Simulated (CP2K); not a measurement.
**C3H6O (propionaldehyde): levels of theory compared**

Aim: a comparison of 3 runs (PBE0/TZV2P-MOLOPT-PBE0-GTH, r2SCAN/TZV2P-MOLOPT-SCAN-GTH, revPBE-D3(BJ)/TZV2P-MOLOPT-PBE-GTH) of C3H6O (propionaldehyde). 

The results are computed with CP2K 2026.2.

## Step 1: Starting point

C3H6O has 10 atoms, charge 0, and is taken as a singlet. SMILES: `CCC=O`. The coordinates come from a PBE0-D4/def2-TZVP relaxation. This is one conformer, not always the lowest.

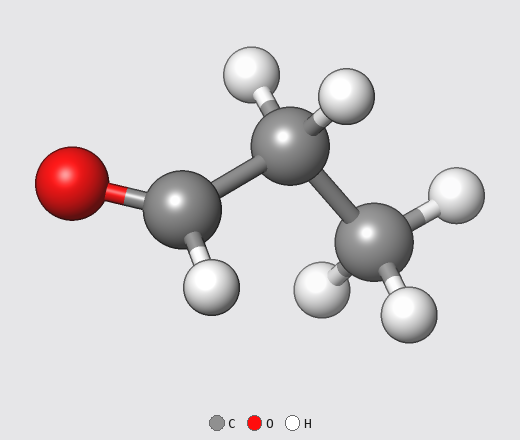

The structure, seen from a chosen angle (carbon grey, oxygen red, hydrogen white).

## Step 2: A single-point energy at PBE0/TZV2P-MOLOPT-PBE0-GTH (core potential) (run 1)

molecule.xyz reads:

```xyz
10

C     -0.707700     0.551310     0.734520
C      0.009990    -0.611320     0.059310
C      0.904630    -0.138160    -1.046290
O      0.876860    -0.536860    -2.177460
H     -1.291210     0.203260     1.587990
H      0.002580     1.297550     1.100060
H     -1.389300     1.048470     0.041120
H     -0.687970    -1.346680    -0.344940
H      0.650120    -1.119310     0.792320
H      1.632020     0.651720    -0.746620
```

mol.inp reads:

```
&FORCE_EVAL
 METHOD Quickstep
 &DFT
  BASIS_SET_FILE_NAME BASIS_MOLOPT_UZH
  BASIS_SET_FILE_NAME BASIS_ADMM_UZH
  POTENTIAL_FILE_NAME POTENTIAL_UZH
  &QS
   METHOD GPW
   EPS_DEFAULT 1.0E-10
  &END QS
  &MGRID
   CUTOFF 400
   REL_CUTOFF 50
   NGRIDS 4
  &END MGRID
  &POISSON
   PERIODIC NONE
   POISSON_SOLVER MULTIPOLE
  &END POISSON
  &SCF
   SCF_GUESS ATOMIC
   EPS_SCF 1.0E-06
   MAX_SCF 150
   ADDED_MOS 5
   &DIAGONALIZATION
    ALGORITHM STANDARD
   &END DIAGONALIZATION
   &MIXING
    METHOD DIRECT_P_MIXING
    ALPHA 0.4
   &END MIXING
  &END SCF
  &XC
   &XC_FUNCTIONAL
    &PBE
     SCALE_X 0.75
     SCALE_C 1.0
    &END PBE
   &END XC_FUNCTIONAL
   &HF
    FRACTION 0.25
    &SCREENING
     EPS_SCHWARZ 1.0E-09
    &END SCREENING
    &MEMORY
     MAX_MEMORY 1050
    &END MEMORY
   &END HF
  &END XC
  &AUXILIARY_DENSITY_MATRIX_METHOD
   ADMM_TYPE ADMMS
   EXCH_CORRECTION_FUNC PBEX
  &END AUXILIARY_DENSITY_MATRIX_METHOD
  &PRINT
   &MOMENTS
    PERIODIC F
    REFERENCE COM
    MAX_MOMENT 1
   &END MOMENTS
   &MO ON
    ENERGIES T
    OCCUPATION_NUMBERS T
    NDIGITS 6
    &EACH
     QS_SCF 0
    &END EACH
    ADD_LAST NUMERIC
   &END MO
   &HIRSHFELD OFF
   &END HIRSHFELD
  &END PRINT
 &END DFT
 &SUBSYS
  &CELL
   ABC 10 9.6 10.8
   PERIODIC NONE
  &END CELL
  &TOPOLOGY
   COORD_FILE_NAME molecule.xyz
   COORD_FILE_FORMAT XYZ
   &CENTER_COORDINATES
   &END CENTER_COORDINATES
  &END TOPOLOGY
  &KIND C
   BASIS_SET ORB TZV2P-MOLOPT-PBE0-GTH-q4
   BASIS_SET AUX_FIT admm-tzp-q4
   POTENTIAL GTH-PBE0-q4
  &END KIND
  &KIND O
   BASIS_SET ORB TZV2P-MOLOPT-PBE0-GTH-q6
   BASIS_SET AUX_FIT admm-tzp-q6
   POTENTIAL GTH-PBE0-q6
  &END KIND
  &KIND H
   BASIS_SET ORB TZV2P-MOLOPT-PBE0-GTH-q1
   BASIS_SET AUX_FIT admm-tzp-q1
   POTENTIAL GTH-PBE0-q1
  &END KIND
 &END SUBSYS
&END FORCE_EVAL

&GLOBAL
 PROJECT mol
 RUN_TYPE ENERGY
 PRINT_LEVEL MEDIUM
&END GLOBAL
```

On the command line:

```sh
$ OMP_NUM_THREADS=1 cp2k.psmp -i mol.inp -o mol.out
```

The program printed:

```text
CP2K| version string:                                       CP2K version 2026.2
[...]
 GLOBAL| Method name                                                        CP2K
[...]
 GLOBAL| Run type                                                         ENERGY
[...]
 DFT| Spin restricted Kohn-Sham (RKS) calculation                            RKS
 DFT| Multiplicity                                                             1
[...]
 DFT| Charge                                                                   0
[...]
 FUNCTIONAL| PBE:
 QS| Method:                                                                 GPW
[...]
 QS| Density cutoff [a.u.]:                                                200.0
[...]
 QS| Relative density cutoff [a.u.]:                                        25.0
[...]
                             - Atoms:                                         10
[...]
                             - Spherical basis functions:                    200
[...]
 Number of electrons:                                                         24
[...]
     1 P_Mix/Diag. 0.40E+00    3.7     2.91137287       -33.1027511818 -3.31E+01
[...]
    18 DIIS/Diag.  0.53E-06    2.3     0.00000059       -36.6449601578 -1.63E-12
  *** SCF run converged in    18 steps ***
[...]
  Overlap energy of the core charge distribution:               0.00000257118577
  Self energy of the core charge distribution:                -89.41258814244273
  Core Hamiltonian energy:                                     27.26752566711859
  Hartree energy:                                              36.36929063859908
  Exchange-correlation energy:                                 -8.37154790638501
  Hartree-Fock Exchange energy:                                -2.49764298585938
  Total energy:                                               -36.64496015778367
[...]
  Dipole moment [Debye]
    X= -0.4435977E+00 Y=  0.6774875E+00 Z=  0.2894033E+01  Total=      3.0051948
 ENERGY| Total FORCE_EVAL ( QS ) energy [hartree]            -36.644960157783672
[...]
```

Run time: 45 s. Hardware: 1 thread of Arm Neoverse V2, shared host; peak memory 1 GiB.

## Step 3: A single-point energy at r2SCAN/TZV2P-MOLOPT-SCAN-GTH (core potential) (run 2)

molecule.xyz is that of step 2.

mol.inp reads:

```
&FORCE_EVAL
  METHOD QS
  &DFT
    BASIS_SET_FILE_NAME BASIS_MOLOPT_UZH
    POTENTIAL_FILE_NAME POTENTIAL_UZH
    CHARGE 0
    MULTIPLICITY 1
    # Quickstep
    &QS
      METHOD GPW
      EPS_DEFAULT 1.0E-10
    &END QS
    &MGRID
      CUTOFF 550
      REL_CUTOFF 50
      NGRIDS 4
    &END MGRID
    # no periodic images
    &POISSON
      PERIODIC NONE
      POISSON_SOLVER MULTIPOLE
    &END POISSON
    &SCF
      SCF_GUESS ATOMIC
      EPS_SCF 1.0E-06
      MAX_SCF 150
      ADDED_MOS 10
      &DIAGONALIZATION
        ALGORITHM STANDARD
      &END DIAGONALIZATION
      &MIXING
        METHOD BROYDEN_MIXING
        ALPHA 0.4
        NBUFFER 8
      &END MIXING
    &END SCF
    &XC
      &XC_FUNCTIONAL
        &MGGA_X_R2SCAN
        &END MGGA_X_R2SCAN
        &MGGA_C_R2SCAN
        &END MGGA_C_R2SCAN
      &END XC_FUNCTIONAL
    &END XC
    # extra output
    &PRINT
      &MOMENTS
        PERIODIC F
        REFERENCE COM
        MAX_MOMENT 1
      &END MOMENTS
      &MO ON
        ENERGIES T
        OCCUPATION_NUMBERS T
        NDIGITS 6
        &EACH
          QS_SCF 0
        &END EACH
        ADD_LAST NUMERIC
      &END MO
      &HIRSHFELD OFF
      &END HIRSHFELD
    &END PRINT
  &END DFT
  # structure
  &SUBSYS
    # vacuum box
    &CELL
      ABC [angstrom] 10 9.6 10.8
      PERIODIC NONE
    &END CELL
    &TOPOLOGY
      COORD_FILE_NAME molecule.xyz
      COORD_FILE_FORMAT XYZ
      &CENTER_COORDINATES
      &END CENTER_COORDINATES
    &END TOPOLOGY
    &KIND C
      BASIS_SET TZV2P-MOLOPT-SCAN-GTH-q4
      POTENTIAL GTH-SCAN-q4
    &END KIND
    &KIND O
      BASIS_SET TZV2P-MOLOPT-SCAN-GTH-q6
      POTENTIAL GTH-SCAN-q6
    &END KIND
    &KIND H
      BASIS_SET TZV2P-MOLOPT-SCAN-GTH-q1
      POTENTIAL GTH-SCAN-q1
    &END KIND
  &END SUBSYS
&END FORCE_EVAL
&GLOBAL
  PROJECT mol
  RUN_TYPE ENERGY
  PRINT_LEVEL MEDIUM
&END GLOBAL
```

On the command line:

```sh
$ OMP_NUM_THREADS=1 cp2k.psmp -i mol.inp -o mol.out
```

The program printed:

```text
CP2K| version string:                                       CP2K version 2026.2
[...]
 GLOBAL| Method name                                                        CP2K
[...]
 GLOBAL| Run type                                                         ENERGY
[...]
 DFT| Spin restricted Kohn-Sham (RKS) calculation                            RKS
 DFT| Multiplicity                                                             1
[...]
 DFT| Charge                                                                   0
[...]
 FUNCTIONAL| MGGA_X_R2SCAN:
[...]
 FUNCTIONAL| MGGA_C_R2SCAN:
[...]
 QS| Method:                                                                 GPW
[...]
 QS| Density cutoff [a.u.]:                                                275.0
[...]
 QS| Relative density cutoff [a.u.]:                                        25.0
[...]
                             - Atoms:                                         10
[...]
                             - Spherical basis functions:                    200
[...]
 Number of electrons:                                                         24
[...]
     1 NoMix/Diag. 0.40E+00    2.4     0.94501612       -36.1167049589 -3.61E+01
[...]
    25 Broy./Diag. 0.40E+00    3.3     0.00000091       -36.6032666427 -1.58E-07
  *** SCF run converged in    25 steps ***
[...]
  Overlap energy of the core charge distribution:               0.00000174209533
  Self energy of the core charge distribution:                -91.11082662222272
  Core Hamiltonian energy:                                     27.39827279951178
  Hartree energy:                                              37.96664449605294
  Exchange-correlation energy:                                -10.85735905808782
  Total energy:                                               -36.60326664265048
[...]
  Dipole moment [Debye]
    X= -0.4871294E+00 Y=  0.6299556E+00 Z=  0.2839914E+01  Total=      2.9494496
 ENERGY| Total FORCE_EVAL ( QS ) energy [hartree]            -36.603266642650482
[...]
```

Wall time 81 s (1 thread of Arm Neoverse V2, shared host); peak memory 2.3 GiB.

## Step 4: The energy at revPBE-D3(BJ)/TZV2P-MOLOPT-PBE-GTH (core potential) (run 3)

calc.inp reads:

```
&FORCE_EVAL
   METHOD Quickstep
   &DFT
      BASIS_SET_FILE_NAME BASIS_MOLOPT_UZH
      POTENTIAL_FILE_NAME POTENTIAL_UZH
      &QS
         METHOD GPW
         EPS_DEFAULT 1.0E-10
      &END QS
      &MGRID
         CUTOFF 400
         REL_CUTOFF 50
         NGRIDS 4
      &END MGRID
      &POISSON
         PERIODIC NONE
         POISSON_SOLVER MULTIPOLE
      &END POISSON
      &SCF
         SCF_GUESS ATOMIC
         EPS_SCF 1.0E-06
         MAX_SCF 80
         ADDED_MOS 5
         &DIAGONALIZATION
            ALGORITHM STANDARD
         &END DIAGONALIZATION
         &MIXING
            METHOD DIRECT_P_MIXING
            ALPHA 0.4
         &END MIXING
      &END SCF
      &XC
         &XC_FUNCTIONAL
            &PBE
               PARAMETRIZATION REVPBE
            &END PBE
         &END XC_FUNCTIONAL
         &VDW_POTENTIAL
            POTENTIAL_TYPE PAIR_POTENTIAL
            &PAIR_POTENTIAL
               TYPE DFTD3(BJ)
               PARAMETER_FILE_NAME dftd3.dat
               REFERENCE_FUNCTIONAL revPBE
               R_CUTOFF 15
            &END PAIR_POTENTIAL
         &END VDW_POTENTIAL
      &END XC
      &PRINT
         &MOMENTS
            PERIODIC F
            REFERENCE COM
            MAX_MOMENT 1
         &END MOMENTS
         &MO ON
            ENERGIES T
            OCCUPATION_NUMBERS T
            NDIGITS 6
            &EACH
               QS_SCF 0
            &END EACH
            ADD_LAST NUMERIC
         &END MO
         &HIRSHFELD OFF
         &END HIRSHFELD
      &END PRINT
   &END DFT
   &SUBSYS
      &CELL
         ABC 10 9.6 10.8
         PERIODIC NONE
      &END CELL
      &COORD
         UNIT bohr
         C     -1.3373592     1.0418249     1.3880416
         C      0.0188784    -1.1552274     0.1120797
         C      1.7095029    -0.2610846    -1.9772015
         O      1.6570252    -1.0145184    -4.1148030
         H     -2.4400333     0.3841057     3.0008662
         H      0.0048755     2.4520141     2.0788121
         H     -2.6253965     1.9813211     0.0777055
         H     -1.3000749    -2.5448564    -0.6518421
         H      1.2285487    -2.1151893     1.4972678
         H      3.0840708     1.2315723    -1.4109073
      &END COORD
      &TOPOLOGY
         &CENTER_COORDINATES
         &END CENTER_COORDINATES
      &END TOPOLOGY
      &KIND C
         BASIS_SET TZV2P-MOLOPT-PBE-GTH-q4
         POTENTIAL GTH-PBE-q4
      &END KIND
      &KIND O
         BASIS_SET TZV2P-MOLOPT-PBE-GTH-q6
         POTENTIAL GTH-PBE-q6
      &END KIND
      &KIND H
         BASIS_SET TZV2P-MOLOPT-PBE-GTH-q1
         POTENTIAL GTH-PBE-q1
      &END KIND
   &END SUBSYS
&END FORCE_EVAL

&GLOBAL
   PROJECT calc
   RUN_TYPE ENERGY
   PRINT_LEVEL MEDIUM
&END GLOBAL
```

On the command line:

```sh
$ OMP_NUM_THREADS=1 cp2k.psmp -i calc.inp -o calc.out
```

The program printed:

```text
CP2K| version string:                                       CP2K version 2026.2
[...]
 GLOBAL| Method name                                                        CP2K
[...]
 GLOBAL| Run type                                                         ENERGY
[...]
 DFT| Spin restricted Kohn-Sham (RKS) calculation                            RKS
 DFT| Multiplicity                                                             1
[...]
 DFT| Charge                                                                   0
[...]
 FUNCTIONAL| PBE:
[...]
 QS| Method:                                                                 GPW
[...]
 QS| Density cutoff [a.u.]:                                                200.0
[...]
 QS| Relative density cutoff [a.u.]:                                        25.0
[...]
                             - Atoms:                                         10
[...]
                             - Spherical basis functions:                    200
[...]
 Number of electrons:                                                         24
[...]
     1 P_Mix/Diag. 0.40E+00    1.0     0.66832354       -36.2119212684 -3.62E+01
[...]
    15 DIIS/Diag.  0.31E-06    1.1     0.00000033       -36.7192338063 -1.57E-12
  *** SCF run converged in    15 steps ***
[...]
  Overlap energy of the core charge distribution:               0.00000227575976
  Self energy of the core charge distribution:                -89.97463629109615
  Core Hamiltonian energy:                                     27.50143854941477
  Hartree energy:                                              36.72719221976281
  Exchange-correlation energy:                                -10.95741079282610
  Dispersion energy:                                           -0.01581976729793
  Total energy:                                               -36.71923380628283
[...]
  Dipole moment [Debye]
    X= -0.4740238E+00 Y=  0.5958595E+00 Z=  0.2752716E+01  Total=      2.8560798
 ENERGY| Total FORCE_EVAL ( QS ) energy [hartree]            -36.719233806282830
[...]
```

It took 18 s on 1 thread of Arm Neoverse V2, shared host; peak memory 0.84 GiB.

## Step 5: All runs side by side

| run | level | core potential | cutoff | energy (Eh) | dipole moment (D) | HOMO energy (eV) | LUMO energy (eV) | wall time |
| --- | --- | --- | --- | --- | --- | --- | --- | --- |
| 1 | PBE0/TZV2P-MOLOPT-PBE0-GTH (core potential) | GTH-PBE0 | 400 | -36.644960 | 3.01 | -7.28 | -0.67 | 45 s |
| 2 | r2SCAN/TZV2P-MOLOPT-SCAN-GTH (core potential) | GTH-SCAN | 550 | -36.603267 | 2.95 | -6.07 | -1.60 | 81 s |
| 3 | revPBE-D3(BJ)/TZV2P-MOLOPT-PBE-GTH (core potential) | GTH-PBE | 400 | -36.719234 | 2.86 | -5.71 | -1.76 | 18 s |

## Step 6: What came out

| quantity | value |
| --- | --- |
| run 3: total energy | -36.71923 Eh |
| run 3: dipole moment | 2.86 D |
| run 3: HOMO energy | -5.71 eV |
| run 3: LUMO energy | -1.76 eV |
| run 3: HOMO–LUMO gap | 3.95 eV |
| run 3: dispersion energy | -41.53 kJ/mol |

What this shows: The dipole moment (its size) runs from 2.86 D (revPBE-D3(BJ)/TZV2P-MOLOPT-PBE-GTH) to 3.01 D (PBE0/TZV2P-MOLOPT-PBE0-GTH). The two ends differ in method and basis. The HOMO–LUMO gap runs from 3.95 eV (revPBE-D3(BJ)/TZV2P-MOLOPT-PBE-GTH) to 6.61 eV (PBE0/TZV2P-MOLOPT-PBE0-GTH). Totals of different functionals can't be ranked against each other. All runs together took 2.4 min, the longest 81 s.
